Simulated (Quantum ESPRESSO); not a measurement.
# 2H-WTe2, 1 layer, rectangular cell: a series in strain along the first axis, part 2 of 7

Aim: how the results for 2H-WTe2, 1 layer, rectangular cell change with strain along the first axis.

Quantum ESPRESSO 7.5; plane-wave DFT, PBE, GBRV ultrasoft pseudopotentials.

So far. Step 2 (Variable-cell relaxation of the reference):  The last row is no step: it is a fresh SCF in the final cell with a new plane-wave basis, -1 meV from the row before.

## 3. Relaxation with pw.x, -4 %

Contents of m0.relax.in:

```
&control
  prefix = 'm0.relax'
  outdir = './out'
  pseudo_dir = './pseudo'
  nstep = 40
  forc_conv_thr = 0.0003
  calculation = 'relax'
  tstress = .true.
/
&system
  ibrav = 0
  nat = 6
  ntyp = 2
  ecutwfc = 50
  ecutrho = 250
  occupations = 'smearing'
  smearing = 'fd'
  degauss = 0.002
/
&electrons
  conv_thr = 1e-09
  mixing_beta = 0.4
  electron_maxstep = 120
  mixing_mode = 'plain'
/
&ions
/
ATOMIC_SPECIES
  Te  127.6000  te_pbe_v1.uspp.F.UPF
  W   183.8400  w_pbe_v1.2.uspp.F.UPF
CELL_PARAMETERS angstrom
  3.42451935552000 0.00000000000000 0.00000000000000
  0.00000000000000 6.17897495900000 0.00000000000000
  0.00000000000000 0.00000000000000 18.98363184400000
ATOMIC_POSITIONS crystal
  Te  0.999999999900 0.333329881800 0.404193827800
  Te  0.500000000000 0.833330105400 0.404193810000
  W   0.000000000000 0.000006632200 0.500000000000
  W   0.500000000000 0.500006726600 0.500000000000
  Te  0.999999999900 0.333329881800 0.595806172200
  Te  0.500000000000 0.833330105400 0.595806190000
K_POINTS automatic
  8 6 1 0 0 0
```

Run with:

```bash
$ OMP_NUM_THREADS=1 mpirun -n 4 pw.x -nk 2 -in m0.relax.in > m0.relax.out
```

The program printed:

```text
[banner, memory and clock lines left out]
Program PWSCF v.7.5 starts
[citation notice left out]

[...]
Message from routine setup:
[...]
bravais-lattice index     =            0
     lattice parameter (alat)  =       6.4714  a.u.
     unit-cell volume          =    2710.7656 (a.u.)^3
     number of atoms/cell      =            6
     number of atomic types    =            2
     number of electrons       =        52.00
     number of Kohn-Sham states=           31
     kinetic-energy cutoff     =      50.0000  Ry
     charge density cutoff     =     250.0000  Ry
     scf convergence threshold =      1.0E-09
     mixing beta               =       0.4000
     number of iterations used =            8  plain     mixing
     energy convergence thresh.=      1.0E-04
     force convergence thresh. =      3.0E-04
     Exchange-correlation= SLA  PW   PBE  PBE
                           (   1   4   3   4   0   0   0)
     nstep                     =           40

[...]
PseudoPot. # 1 for Te read from file:
     ./pseudo/te_pbe_v1.uspp.F.UPF
     Pseudo is Ultrasoft + core correction, Zval =  6.0
     Generated by new atomic code, or converted to UPF format
     Using radial grid of  891 points,  5 beta functions with:
                l(1) =   0
                l(2) =   0
                l(3) =   1
                l(4) =   1
                l(5) =   2
     Q(r) pseudized with  6 coefficients,  rinner =    1.800   1.800   1.800
                                                       1.800   1.800

     PseudoPot. # 2 for W  read from file:
     ./pseudo/w_pbe_v1.2.uspp.F.UPF
     Pseudo is Ultrasoft + core correction, Zval = 14.0
     Generated by new atomic code, or converted to UPF format
     Using radial grid of  923 points,  8 beta functions with:
                l(1) =   0
                l(2) =   0
                l(3) =   0
                l(4) =   1
                l(5) =   1
                l(6) =   2
                l(7) =   2
                l(8) =   3
     Q(r) pseudized with  6 coefficients,  rinner =    1.350   1.350   1.350
                                                       1.350   1.350   1.350
                                                       1.350

     atomic species   valence    mass     pseudopotential
     Te                6.00   127.60000     Te( 1.00)
     W                14.00   183.84000     W ( 1.00)

      4 Sym. Ops. (no inversion) found

[...]
number of k points=    20  Fermi-Dirac smearing, width (Ry)=  0.0020
[...]
Dense  grid:   180991 G-vectors     FFT dimensions: (  36,  60, 192)

     Smooth grid:   129501 G-vectors     FFT dimensions: (  30,  54, 162)

     Initial potential from superposition of free atoms

     starting charge      51.7985, renormalised to      52.0000

     negative rho (up, down):  1.281E-01 0.000E+00
     Starting wfcs are   42 randomized atomic wfcs

     per-process dynamical memory:   117.8 Mb

     Self-consistent Calculation

     iteration #  1     ecut=    50.00 Ry     beta= 0.40
     Davidson diagonalization with overlap
     ethr =  1.00E-02,  avg # of iterations =  2.0

     Threshold (ethr) on eigenvalues was too large:
     Diagonalizing with lowered threshold

     Davidson diagonalization with overlap
     ethr =  6.29E-04,  avg # of iterations =  1.4

     negative rho (up, down):  1.317E-01 0.000E+00

     total energy              =    -424.16397337 Ry
     estimated scf accuracy    <       0.35331020 Ry

     iteration #  2     ecut=    50.00 Ry     beta= 0.40
[...]
negative rho (up, down):  1.319E-01 0.000E+00

[...]
total energy              =    -424.19845493 Ry
     estimated scf accuracy    <       0.73180902 Ry

     iteration #  3     ecut=    50.00 Ry     beta= 0.40
[...]
negative rho (up, down):  1.357E-01 0.000E+00

[...]
total energy              =    -424.27313672 Ry
     estimated scf accuracy    <       0.01905453 Ry

     iteration #  4     ecut=    50.00 Ry     beta= 0.40
[...]
negative rho (up, down):  1.356E-01 0.000E+00

[...]
total energy              =    -424.28541735 Ry
     estimated scf accuracy    <       0.06851219 Ry

     iteration #  5     ecut=    50.00 Ry     beta= 0.40
[...]
negative rho (up, down):  1.359E-01 0.000E+00

[...]
total energy              =    -424.28002943 Ry
     estimated scf accuracy    <       0.02835382 Ry

     iteration #  6     ecut=    50.00 Ry     beta= 0.40
[...]
negative rho (up, down):  1.361E-01 0.000E+00

[...]
total energy              =    -424.28262282 Ry
     estimated scf accuracy    <       0.00363347 Ry

[...]
iteration # 13     ecut=    50.00 Ry     beta= 0.40
[...]
negative rho (up, down):  1.363E-01 0.000E+00

[...]
total energy              =    -424.28335833 Ry
     estimated scf accuracy    <       0.00000015 Ry

     iteration # 14     ecut=    50.00 Ry     beta= 0.40
[...]
negative rho (up, down):  1.363E-01 0.000E+00

[...]
total energy              =    -424.28335834 Ry
     estimated scf accuracy    <       0.00000002 Ry

     iteration # 15     ecut=    50.00 Ry     beta= 0.40
[...]
negative rho (up, down):  1.363E-01 0.000E+00

[...]
total energy              =    -424.28335835 Ry
     estimated scf accuracy    <       0.00000002 Ry

     iteration # 16     ecut=    50.00 Ry     beta= 0.40
[...]
negative rho (up, down):  1.363E-01 0.000E+00

[...]
End of self-consistent calculation

          k = 0.0000 0.0000 0.0000 ( 16157 PWs)   bands (ev):

   -72.9432 -72.9397 -37.2389 -37.1902 -37.1693 -37.1317 -37.0954 -37.0723
   -12.2627 -11.0889 -10.1305  -9.7974  -5.1856  -4.8060  -3.9886  -2.7841
    -1.1902  -1.1881  -1.0315  -1.0015  -0.5629  -0.1272   0.0667   0.2563
     0.3515   0.8975   2.9280   3.0798   3.8350   3.9970   4.2780

          k = 0.0000 0.0924 0.0000 ( 16182 PWs)   bands (ev):

   -72.9430 -72.9400 -37.2319 -37.1888 -37.1707 -37.1390 -37.0939 -37.0738
   -12.1619 -11.0236 -10.3538  -9.9175  -4.8485  -4.6898  -3.7425  -2.8880
[...]
ewald contribution        =     515.54988047 Ry

     convergence has been achieved in  16 iterations

     negative rho (up, down):  1.363E-01 0.000E+00

     Forces acting on atoms (cartesian axes, Ry/au):

     atom    1 type  1   force =     0.00000000   -0.00655989   -0.01744163
     atom    2 type  1   force =     0.00000000   -0.00656136   -0.01744206
     atom    3 type  2   force =     0.00000000    0.01312155    0.00000000
     atom    4 type  2   force =     0.00000000    0.01312093    0.00000000
     atom    5 type  1   force =     0.00000000   -0.00655989    0.01744163
     atom    6 type  1   force =     0.00000000   -0.00656136    0.01744206

     Total force =     0.041634     Total SCF correction =     0.000021

     Computing stress (Cartesian axis) and pressure

     negative rho (up, down):  1.363E-01 0.000E+00
          total   stress  (Ry/bohr**3)                   (kbar)     P=       16.19
   0.00019640   0.00000000   0.00000000           28.89        0.00        0.00
   0.00000000   0.00004889   0.00000000            0.00        7.19        0.00
   0.00000000   0.00000000   0.00008494            0.00        0.00       12.49

     BFGS Geometry Optimization
     Energy error            =      1.7E-03 Ry
     Gradient error          =      1.7E-02 Ry/Bohr

     number of scf cycles    =   1
     number of bfgs steps    =   0

     energy             new  =    -424.2833583487 Ry

     new trust radius        =       0.0186353697 bohr
     new conv_thr            =       0.0000000010 Ry

ATOMIC_POSITIONS (crystal)
Te               0.9999999999        0.3327680827        0.4037076347
Te               0.5000000000        0.8327681805        0.4037076047
W                0.0000000000        0.0011303828        0.5000000000
W                0.5000000000        0.5011304240        0.5000000000
Te               0.9999999999        0.3327680827        0.5962923653
Te               0.5000000000        0.8327681805        0.5962923953

[...]
NEW-OLD atomic charge density approx. for the potential

     negative rho (up, down):  1.365E-01 0.000E+00

     per-process dynamical memory:   140.3 Mb

[...]
!    total energy              =    -424.28475849 Ry
[...]
Total force =     0.025943     Total SCF correction =     0.000008
[...]
number of bfgs steps    =   1
[...]
energy             new  =    -424.2847584939 Ry
[...]
new trust radius        =       0.0204989067 bohr
[...]
!    total energy              =    -424.28555936 Ry
[...]
Total force =     0.011135     Total SCF correction =     0.000005
[...]
number of bfgs steps    =   2
[...]
energy             new  =    -424.2855593646 Ry
[...]
new trust radius        =       0.0156223899 bohr
[...]
!    total energy              =    -424.28575004 Ry
[...]
Total force =     0.003214     Total SCF correction =     0.000018
[...]
number of bfgs steps    =   3
[...]
energy             new  =    -424.2857500406 Ry
[...]
new trust radius        =       0.0020991394 bohr
[...]
!    total energy              =    -424.28575929 Ry
[...]
Total force =     0.001927     Total SCF correction =     0.000002
[...]
number of bfgs steps    =   4
[...]
energy             new  =    -424.2857592907 Ry
[...]
new trust radius        =       0.0021139118 bohr
[...]
Self-consistent Calculation

     iteration #  1     ecut=    50.00 Ry     beta= 0.40
     Davidson diagonalization with overlap
     ethr =  1.00E-06,  avg # of iterations =  2.8

     Threshold (ethr) on eigenvalues was too large:
     Diagonalizing with lowered threshold

     Davidson diagonalization with overlap
     ethr =  1.14E-09,  avg # of iterations =  5.8

     negative rho (up, down):  1.361E-01 0.000E+00

     total energy              =    -424.28576351 Ry
     estimated scf accuracy    <       0.00000067 Ry

[...]
iteration # 10     ecut=    50.00 Ry     beta= 0.40
[...]
negative rho (up, down):  1.361E-01 0.000E+00

[...]
End of self-consistent calculation

          k = 0.0000 0.0000 0.0000 ( 16157 PWs)   bands (ev):

   -72.9493 -72.9459 -37.2283 -37.1870 -37.1669 -37.1230 -37.0799 -37.0571
   -12.1575 -11.0685 -10.0202  -9.7548  -5.1149  -4.7485  -3.9362  -2.6776
    -1.2374  -1.0935  -1.0432  -0.8367  -0.4312  -0.1182   0.1112   0.3232
     0.4291   1.0017   2.9642   3.0737   3.8529   4.0830   4.1957

          k = 0.0000 0.0924 0.0000 ( 16182 PWs)   bands (ev):

   -72.9491 -72.9461 -37.2213 -37.1857 -37.1682 -37.1301 -37.0784 -37.0587
   -12.0570 -11.0022 -10.2459  -9.8773  -4.7691  -4.6309  -3.6883  -2.7902
    -1.3577  -1.0973  -1.0544  -0.9687  -0.3455  -0.2280   0.0535   0.2907
     0.3183   0.9016   2.8319   3.0123   3.5754   3.7555   4.2425

[...]
the Fermi energy is     1.5920 ev

!    total energy              =    -424.28576365 Ry
     estimated scf accuracy    <          2.6E-12 Ry
     smearing contrib. (-TS)   =      -0.00000000 Ry
     internal energy E=F+TS    =    -424.28576365 Ry

     The total energy is F=E-TS. E is the sum of the following terms:
     one-electron contribution =   -1590.09122543 Ry
     hartree contribution      =     796.96543516 Ry
     xc contribution           =    -140.38296581 Ry
     ewald contribution        =     509.22299243 Ry

     convergence has been achieved in  10 iterations

     negative rho (up, down):  1.361E-01 0.000E+00

     Forces acting on atoms (cartesian axes, Ry/au):

     atom    1 type  1   force =     0.00000000    0.00007128    0.00005842
     atom    2 type  1   force =     0.00000000    0.00007103    0.00005844
     atom    3 type  2   force =     0.00000000   -0.00014252    0.00000000
     atom    4 type  2   force =     0.00000000   -0.00014208    0.00000000
     atom    5 type  1   force =     0.00000000    0.00007128   -0.00005842
     atom    6 type  1   force =     0.00000000    0.00007103   -0.00005844

     Total force =     0.000273     Total SCF correction =     0.000003

     Computing stress (Cartesian axis) and pressure

     negative rho (up, down):  1.361E-01 0.000E+00
          total   stress  (Ry/bohr**3)                   (kbar)     P=        8.25
   0.00015186   0.00000000   0.00000000           22.34        0.00        0.00
   0.00000000   0.00002030   0.00000000            0.00        2.99        0.00
   0.00000000   0.00000000  -0.00000384            0.00        0.00       -0.57

     Energy error            =      4.4E-06 Ry
     Gradient error          =      1.4E-04 Ry/Bohr

     bfgs converged in   6 scf cycles and   5 bfgs steps
     (criteria: energy <  1.0E-04 Ry, force <  3.0E-04 Ry/Bohr)

     End of BFGS Geometry Optimization

     Final energy             =    -424.2857636550 Ry

     File ./out/m0.relax.bfgs deleted, as requested
Begin final coordinates

ATOMIC_POSITIONS (crystal)
Te               0.9999999999        0.3322108139        0.4026379181
Te               0.5000000000        0.8322108061        0.4026379487
W                0.0000000000        0.0022451730        0.5000000000
W                0.5000000000        0.5022449201        0.5000000000
Te               0.9999999999        0.3322108139        0.5973620819
Te               0.5000000000        0.8322108061        0.5973620513
End final coordinates

[...]
```

It took 4.4 min on 4 MPI ranks of Intel Xeon 6975P-C (Granite Rapids), shared host; peak memory 1.7 GiB.

The steps of the relaxation:

```
step  energy less that of the first step (eV)  largest force (eV/Å)
   1                                   0.0000                0.4791
   2                                  -0.0191                0.3119
   3                                  -0.0299                0.1419
   4                                  -0.0325                0.0404
   5                                  -0.0327                0.0274
   6                                  -0.0327                0.0037
```

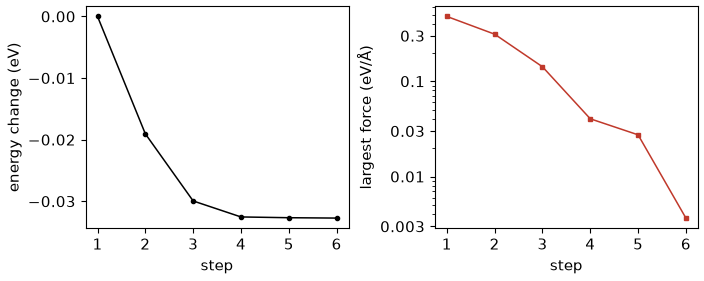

Energy and largest force along the relaxation.

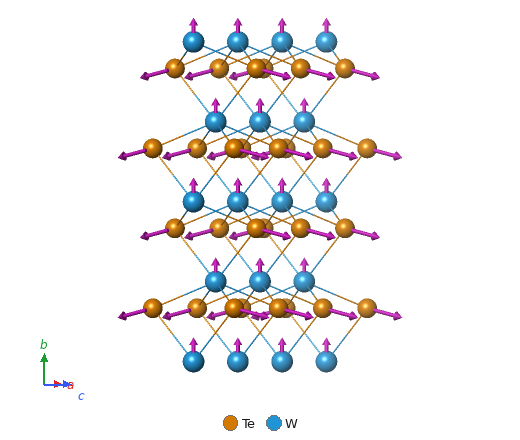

Displacements in the relaxation, exaggerated; the longest in the cell stands for 0.03 Å. 3×2×1 cells are drawn. Some periodic images of atoms are drawn too.

The atoms that moved most (Å):

```csv
atom,dx,dy,dz,length
Te1,0.000,-0.007,-0.030,0.030
Te5,0.000,-0.007,0.030,0.030
Te6,0.000,-0.007,0.030,0.030
Te2,0.000,-0.007,-0.030,0.030
W3,0.000,0.014,0.000,0.014
W4,0.000,0.014,0.000,0.014
```

The relaxed structure:

```xyz
6
Lattice="3.4245 0.0000 0.0000 0.0000 6.1790 0.0000 0.0000 0.0000 18.9836" Properties=species:S:1:pos:R:3
Te    3.4245    2.0527    7.6435
Te    1.7123    5.1422    7.6435
W     0.0000    0.0139    9.4918
W     1.7123    3.1034    9.4918
Te    3.4245    2.0527   11.3401
Te    1.7123    5.1422   11.3401
```

The relaxation lowers the energy by 5 meV an atom.

Numbers from this step:

```
free energy  : -5772.7019 eV
Fermi energy : 1.592 eV
```

(Part 2 of 7 ends here.)

[Logs are printed without paths, hosts, clocks, repeated set-up lines and the standing remarks that a program may print on its own settings, such as how far it seeks lower states.]

[Hosts, paths, dates, database ids (printed as entryN), source tags and the programs' standing remarks are cut or masked in the printed files.]

[Maps of the electrostatic potential energy from the unnamed code leave out the sawtooth potential of an applied field or a dipole correction, so their vacuum need not be flat; planar profiles and work functions include it.]
